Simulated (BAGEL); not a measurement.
# doublet C2H3FSSi+ at 4 levels

Wanted: a comparison of 4 runs (UHF/3-21G, ROHF/6-31G*, ROHF/def2-SVP, UHF/def2-SVP) of doublet C2H3FSSi+. 

Program for the calculation: BAGEL 1.2.2.

### Step 1. The system as given

The species is C2H3FSSi+ (8 atoms), typed as a doublet with charge +1. As SMILES of the parent species, `FC1=C(S)[SiH2]1`. Geometry: relaxed at PBE0-D4/def2-TZVP. That shape belongs to the parent species and isn't relaxed for this state.

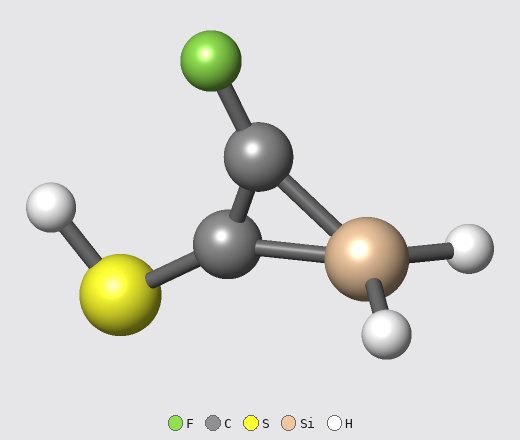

Viewed from a chosen angle; fluorine green, carbon grey, sulfur yellow, silicon light orange, hydrogen white.

### Step 2. A single-point energy at UHF/3-21G (density fitting with qzvpp-jkfit) (run 1)

Input file input.json:

```json
{ "bagel" : [

{
  "title" : "molecule",
  "basis" : "3-21g",
  "df_basis" : "qzvpp-jkfit",
  "angstrom" : true,
  "geometry" : [
    { "atom" : "F", "xyz" : [       1.510900,       1.594300,       0.025500 ] },
    { "atom" : "C", "xyz" : [       0.798700,       0.479100,       0.022400 ] },
    { "atom" : "C", "xyz" : [      -0.501900,       0.209500,      -0.044700 ] },
    { "atom" : "S", "xyz" : [      -2.043600,       0.954600,      -0.161500 ] },
    { "atom" : "Si", "xyz" : [       0.547400,      -1.289800,       0.069300 ] },
    { "atom" : "H", "xyz" : [      -1.625000,       2.234000,      -0.181400 ] },
    { "atom" : "H", "xyz" : [       0.774400,      -2.161700,      -1.109900 ] },
    { "atom" : "H", "xyz" : [       0.631000,      -2.076900,       1.324600 ] }
  ]
},

{ "title" : "uhf", "charge" : 1, "nopen" : 1 },

{ "title" : "print", "file" : "orbitals.molden", "orbitals" : true }

]}
```

The run is started by

```sh
BAGEL_NUM_THREADS=1 BAGEL input.json > input.out
```

The log of the run:

```text
* using 1 threads per process

  ===============================================================
  ===============================================================

  *** Geometry ***

  { "atom" : "F", "xyz" : [      2.855187,      3.012790,      0.048188 ] },
  { "atom" : "C", "xyz" : [      1.509324,      0.905368,      0.042330 ] },
  { "atom" : "C", "xyz" : [     -0.948454,      0.395898,     -0.084471 ] },
[... 4 lines of this table left out ...]
  { "atom" : "H", "xyz" : [      1.192417,     -3.924772,      2.503131 ] },

  Number of auxiliary basis functions:      537

  Since a DF basis is specified, we compute 2- and 3-index integrals:
    o Being stored without compression. Storage requirement is 0.015 GB

  Number of basis functions:       59
  Number of electrons      :       54

    * METHOD: MOLECULE                             0.39

  *** Open-shell HF ***

  === Nuclear Repulsion ===
   254.5310129507

      * DIIS with orbital gradients will be used.

  === UHF iteration (3-21g) ===
      0       -858.36744714          0.03214110           0.14
      1       -858.45824735          0.02058527           0.15
      2       -858.47697497          0.01381252           0.14
[... 19 lines of this table left out ...]
     22       -858.49125071          0.00000001           0.13
    * SCF iteration converged.

    * S^2 (UHF) is 0.8211

    * Permanent dipole moment:
           (    0.998700,     0.124486,     0.054480) a.u.

    * METHOD: UHF                                  3.42

    * METHOD: PRINT                                0.01

  ===============================================================
```

Run time: 4.2 s. Hardware: 1 thread of Intel Xeon Platinum 8259CL at 2.50GHz (Skylake/Cascade Lake), shared host; peak memory 0.11 GiB.

### Step 3. A single-point energy at ROHF/6-31G(d) (density fitting with qzvpp-jkfit, spherical functions) (run 2)

Edit input.json of step 2 so:

```diff
@@ -4,5 +4,5 @@
   "title" : "molecule",
-  "basis" : "3-21g",
+  "basis" : "6-31gs.json",
   "df_basis" : "qzvpp-jkfit",
-  "angstrom" : true,
+  "angstrom" : "true",
   "geometry" : [
@@ -19,5 +19,5 @@
 
-{ "title" : "uhf", "charge" : 1, "nopen" : 1 },
+{ "title" : "rohf", "charge" : 1, "nopen" : 1 },
 
-{ "title" : "print", "file" : "orbitals.molden", "orbitals" : true }
+{ "title" : "print", "file" : "orbitals.molden", "orbitals" : "true" }
```

The basis set 6-31G* is read from a file made from the Basis Set Exchange's data (not shown).

The run is started by

```sh
BAGEL_NUM_THREADS=1 BAGEL input.json > input.out
```

The log of the run:

```text
* using 1 threads per process

  ===============================================================
  ===============================================================

  *** Geometry ***

  { "atom" : "F", "xyz" : [      2.855187,      3.012790,      0.048188 ] },
  { "atom" : "C", "xyz" : [      1.509324,      0.905368,      0.042330 ] },
  { "atom" : "C", "xyz" : [     -0.948454,      0.395898,     -0.084471 ] },
[... 4 lines of this table left out ...]
  { "atom" : "H", "xyz" : [      1.192417,     -3.924772,      2.503131 ] },

  Number of auxiliary basis functions:      537

  Since a DF basis is specified, we compute 2- and 3-index integrals:
    o Being stored without compression. Storage requirement is 0.030 GB

  Number of basis functions:       84
  Number of electrons      :       54

    * METHOD: MOLECULE                             0.44

  *** Open-shell HF ***

  === Nuclear Repulsion ===
   254.5310129507

      * DIIS with orbital gradients will be used.

  === ROHF iteration (6-31gs.json) ===
      0       -862.78425770          0.02875299           0.21
      1       -862.90028379          0.01717035           0.21
      2       -862.92595745          0.01127639           0.20
[... 24 lines of this table left out ...]
     27       -862.94274032          0.00000001           0.20
    * SCF iteration converged.

    * S^2 (ROHF) is 0.7500

    * Permanent dipole moment:
           (    0.953698,     0.095805,     0.052821) a.u.

    * METHOD: ROHF                                 6.05

    * METHOD: PRINT                                0.01

  ===============================================================
```

Run time: 6.9 s. Hardware: 1 thread of Intel Xeon Platinum 8259CL at 2.50GHz (Skylake/Cascade Lake), shared host; peak memory 0.14 GiB.

Run 3 isn't shown in full; the table further down has it.

### Step 4. A single-point energy at UHF/def2-SVP (density fitting with qzvpp-jkfit) (run 4)

Edit input.json of step 3 so:

```diff
@@ -4,5 +4,5 @@
   "title" : "molecule",
-  "basis" : "6-31gs.json",
+  "basis" : "svp",
   "df_basis" : "qzvpp-jkfit",
-  "angstrom" : "true",
+  "angstrom" : true,
   "geometry" : [
@@ -19,5 +19,13 @@
 
-{ "title" : "rohf", "charge" : 1, "nopen" : 1 },
+{
+  "title" : "uhf",
+  "charge" : 1,
+  "nopen" : 1
+},
 
-{ "title" : "print", "file" : "orbitals.molden", "orbitals" : "true" }
+{
+  "title" : "print",
+  "file" : "orbitals.molden",
+  "orbitals" : true
+}
```

The run is started by

```sh
BAGEL_NUM_THREADS=1 BAGEL input.json > input.out
```

The log of the run:

```text
* using 1 threads per process

  ===============================================================
  ===============================================================

  *** Geometry ***

  { "atom" : "F", "xyz" : [      2.855187,      3.012790,      0.048188 ] },
  { "atom" : "C", "xyz" : [      1.509324,      0.905368,      0.042330 ] },
  { "atom" : "C", "xyz" : [     -0.948454,      0.395898,     -0.084471 ] },
[... 4 lines of this table left out ...]
  { "atom" : "H", "xyz" : [      1.192417,     -3.924772,      2.503131 ] },

  Number of auxiliary basis functions:      537

  Since a DF basis is specified, we compute 2- and 3-index integrals:
    o Being stored without compression. Storage requirement is 0.037 GB

  Number of basis functions:       93
  Number of electrons      :       54

    * METHOD: MOLECULE                             0.47

  *** Open-shell HF ***

  === Nuclear Repulsion ===
   254.5310129507

      * DIIS with orbital gradients will be used.

  === UHF iteration (svp) ===
      0       -862.47091387          0.02514380           0.35
      1       -862.59250898          0.01416799           0.30
      2       -862.61954450          0.00887358           0.25
[... 22 lines of this table left out ...]
     25       -862.63646077          0.00000001           0.23
    * SCF iteration converged.

    * S^2 (UHF) is 0.8341

    * Permanent dipole moment:
           (    1.171879,     0.104664,     0.065355) a.u.

    * METHOD: UHF                                  6.71

    * METHOD: PRINT                                0.02

  ===============================================================
```

Run time: 7.5 s. Hardware: 1 thread of Intel Xeon Platinum 8259CL at 2.50GHz (Skylake/Cascade Lake), shared host; peak memory 0.15 GiB.

### Step 5. Overview of the runs

| run | level | energy (Eh) | ⟨S²⟩ | wall time |
| --- | --- | --- | --- | --- |
| 1 | UHF/3-21G (density fitting with qzvpp-jkfit) | -858.491251 | 0.821 | 4.2 s |
| 2 | ROHF/6-31G* (density fitting with qzvpp-jkfit, spherical functions) | -862.942740 | 0.750 | 6.9 s |
| 3 | ROHF/def2-SVP (density fitting with qzvpp-jkfit) | -862.626224 | 0.750 | 6.6 s |
| 4 | UHF/def2-SVP (density fitting with qzvpp-jkfit) | -862.636461 | 0.834 | 7.5 s |

### Step 6. Outcome

| quantity | value |
| --- | --- |
| run 4: total energy | -862.63646 Eh |
| run 4: ⟨S²⟩ | 0.834 |

**Reading.** All runs together took 25 s, the longest 7.5 s.
